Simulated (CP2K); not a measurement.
# TiNH2Cl3 (SMILES [NH2][Ti]([Cl])([Cl])[Cl]): GFN2-xTB

Aim: the energy change on altering one bond length of TiNH2Cl3 at GFN2-xTB, from 2 runs. 

Program for the calculation: CP2K 2026.2.

5 further runs of the same task are left out: 5 set aside as unsound or not needed. Runs told in other sessions of the task aren't counted.

## Step 1: The molecule

TiNH2Cl3 has 7 atoms, charge 0, and is taken as a singlet. SMILES: `[NH2][Ti]([Cl])([Cl])[Cl]`. The shape is that of a PBE0-D4/def2-TZVP optimisation.

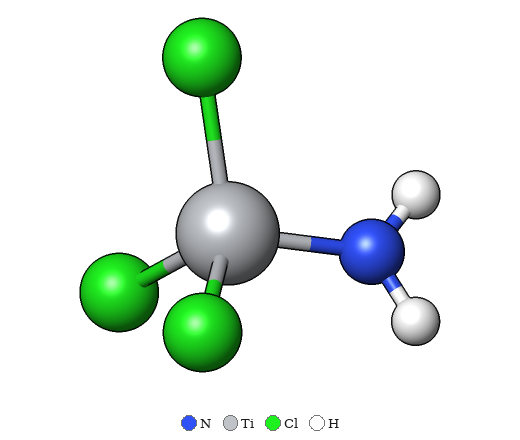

Viewed from a chosen angle; nitrogen blue, titanium light grey, chlorine green, hydrogen white.

## Step 2: A single-point energy at GFN2-xTB

molecule.pdb

```
HETATM    1 N    MOL A   1      -0.676   0.480   0.813  1.00  0.00           N
HETATM    2 Ti   MOL A   1       0.416  -0.273  -0.459  1.00  0.00          TI
HETATM    3 Cl   MOL A   1       1.922  -1.442   0.600  1.00  0.00          CL
HETATM    4 Cl   MOL A   1      -0.771  -1.595  -1.743  1.00  0.00          CL
HETATM    5 Cl   MOL A   1       1.232   1.359  -1.654  1.00  0.00          CL
HETATM    6 H    MOL A   1      -1.200   1.335   0.679  1.00  0.00           H
HETATM    7 H    MOL A   1      -0.862   0.069   1.719  1.00  0.00           H
END
```

molecule.inp

```
&GLOBAL
   PROJECT molecule
   RUN_TYPE ENERGY
   PRINT_LEVEL MEDIUM
&END GLOBAL

&FORCE_EVAL
   METHOD QS
   &DFT
      CHARGE 0
      MULTIPLICITY 1
      # Quickstep
      &QS
         METHOD XTB
         EPS_DEFAULT 1.0E-10
         &XTB
            GFN_TYPE TBLITE
            &TBLITE
               METHOD GFN2
            &END TBLITE
            CHECK_ATOMIC_CHARGES F
         &END XTB
      &END QS
      &POISSON
         PERIODIC NONE
         POISSON_SOLVER ANALYTIC
      &END POISSON
      &SCF
         SCF_GUESS ATOMIC
         EPS_SCF 1.0E-06
         MAX_SCF 150
         ADDED_MOS 2
         &DIAGONALIZATION
            ALGORITHM STANDARD
         &END DIAGONALIZATION
         &MIXING
            METHOD DIRECT_P_MIXING
            ALPHA 0.4
         &END MIXING
      &END SCF
      &PRINT
         &MOMENTS
            PERIODIC F
            REFERENCE COM
            MAX_MOMENT 1
         &END MOMENTS
         &MO ON
            ENERGIES T
            OCCUPATION_NUMBERS T
            NDIGITS 6
            &EACH
               QS_SCF 0
            &END EACH
            ADD_LAST NUMERIC
         &END MO
         &HIRSHFELD OFF
         &END HIRSHFELD
      &END PRINT
   &END DFT
   &SUBSYS
      # vacuum box
      &CELL
         ABC [angstrom] 13.1 13 13.5
         PERIODIC NONE
      &END CELL
      &TOPOLOGY
         COORD_FILE_NAME molecule.pdb
         COORD_FILE_FORMAT PDB
         CONN_FILE_FORMAT OFF
         &CENTER_COORDINATES
         &END CENTER_COORDINATES
      &END TOPOLOGY
   &END SUBSYS
&END FORCE_EVAL
```

Command:

```sh
$ OMP_NUM_THREADS=1 cp2k.psmp -i molecule.inp -o molecule.out
```

The log of the run:

```text
CP2K| version string:                                       CP2K version 2026.2
[...]
 GLOBAL| Method name                                                        CP2K
[...]
 GLOBAL| Run type                                                         ENERGY
[...]
                             - Atoms:                                          7
[...]
                             - Spherical basis functions:                     42
[...]
 Number of electrons:                                                         32
[...]
  *** SCF run converged in    25 steps ***
[...]
  Fermi energy:                                                -0.32692314689060
[...]
 TB_DIPOLE| Moment [Debye]         -1.97414185       1.48338198       2.45946873
 TB_DIPOLE| Derivative [a.u.]       0.00000000       0.00000000       0.00000000
[...]
 ENERGY| Total FORCE_EVAL ( QS ) energy [hartree]            -19.324514235046419
[...]
```

It took 0.28 s on 1 thread of Arm Neoverse V2, shared host.

## Step 3: The distorted shape, same level

molecule.pdb

```
HETATM    1 N    MOL A   1      -0.799   0.235   0.992  1.00  0.00           N
HETATM    2 Ti   MOL A   1       0.294  -0.518  -0.280  1.00  0.00          TI
HETATM    3 Cl   MOL A   1       1.800  -1.687   0.779  1.00  0.00          CL
HETATM    4 Cl   MOL A   1      -0.894  -1.840  -1.563  1.00  0.00          CL
HETATM    5 Cl   MOL A   1       1.232   1.359  -1.654  1.00  0.00          CL
HETATM    6 H    MOL A   1      -1.323   1.090   0.859  1.00  0.00           H
HETATM    7 H    MOL A   1      -0.984  -0.176   1.898  1.00  0.00           H
END
```

gas.inp

```
&GLOBAL
    PROJECT gas
    RUN_TYPE ENERGY
    PRINT_LEVEL MEDIUM
&END GLOBAL
&FORCE_EVAL
    METHOD QUICKSTEP
    &DFT
        CHARGE 0
        MULTIPLICITY 1
        &QS
            METHOD XTB
            EPS_DEFAULT 1.0E-10
            &XTB
                GFN_TYPE TBLITE
                &TBLITE
                    METHOD GFN2
                &END TBLITE
                CHECK_ATOMIC_CHARGES F
            &END XTB
        &END QS
        &POISSON
            PERIODIC NONE
            POISSON_SOLVER ANALYTIC
        &END POISSON
        &SCF
            SCF_GUESS ATOMIC
            EPS_SCF 1.0E-06
            MAX_SCF 150
            ADDED_MOS 2
            &DIAGONALIZATION
                ALGORITHM STANDARD
            &END DIAGONALIZATION
            &MIXING
                METHOD DIRECT_P_MIXING
                ALPHA 0.4
            &END MIXING
        &END SCF
        &PRINT
            &MOMENTS
                PERIODIC F
                REFERENCE COM
                MAX_MOMENT 1
            &END MOMENTS
            &MO ON
                ENERGIES T
                OCCUPATION_NUMBERS T
                NDIGITS 6
                &EACH
                    QS_SCF 0
                &END EACH
                ADD_LAST NUMERIC
            &END MO
            &HIRSHFELD OFF
            &END HIRSHFELD
        &END PRINT
    &END DFT
    &SUBSYS
        &CELL
            ABC [angstrom] 13.1 13.2 13.6
            PERIODIC NONE
        &END CELL
        &TOPOLOGY
            COORD_FILE_NAME molecule.pdb
            COORD_FILE_FORMAT PDB
            CONN_FILE_FORMAT OFF
            &CENTER_COORDINATES
            &END CENTER_COORDINATES
        &END TOPOLOGY
    &END SUBSYS
&END FORCE_EVAL
```

Command:

```sh
$ OMP_NUM_THREADS=1 cp2k.psmp -i gas.inp -o gas.out
```

The log of the run:

```text
CP2K| version string:                                       CP2K version 2026.2
[...]
 GLOBAL| Method name                                                        CP2K
[...]
 GLOBAL| Run type                                                         ENERGY
[...]
                             - Atoms:                                          7
[...]
                             - Spherical basis functions:                     42
[...]
 Number of electrons:                                                         32
[...]
  *** SCF run converged in    30 steps ***
[...]
  Fermi energy:                                                -0.33150124674192
[...]
 TB_DIPOLE| Moment [Debye]         -2.57788058       0.24101236       3.32457355
 TB_DIPOLE| Derivative [a.u.]       0.00000000       0.00000000       0.00000000
[...]
 ENERGY| Total FORCE_EVAL ( QS ) energy [hartree]            -19.277566006044193
[...]
```

Run time: 0.28 s. Hardware: 1 thread of Arm Neoverse V2, shared host.

## Step 4: Outcome

Level: GFN2-xTB.

```
                                                           quantity          value
                                          first shape: total energy   -19.32451 Eh
             first shape: dipole moment (from atomic charges alone)         3.49 D
                                           first shape: HOMO energy      -11.36 eV
                                           first shape: LUMO energy       -8.02 eV
                                         first shape: HOMO–LUMO gap        3.34 eV
                                     first shape: dispersion energy  -15.71 kJ/mol
                                      distorted shape: total energy   -19.27757 Eh
         distorted shape: dipole moment (from atomic charges alone)         4.21 D
                                       distorted shape: HOMO energy      -11.50 eV
                                       distorted shape: LUMO energy       -8.14 eV
                                     distorted shape: HOMO–LUMO gap        3.36 eV
                                 distorted shape: dispersion energy  -15.03 kJ/mol
energy change with the Ti2–Cl5 bond stretched from 2.181 to 2.508 Å       1.278 eV
```

**Reading.** With the Ti2–Cl5 bond stretched from 2.181 to 2.508 Å the energy rises by 1.28 eV (123 kJ/mol). The first shape isn't relaxed at this level, so the change isn't measured from a minimum. The dipole (first shape) comes from point charges on the atoms alone, without atomic dipoles, so it is partial. The dipole (distorted shape) comes from point charges on the atoms alone, without atomic dipoles, so it is partial.
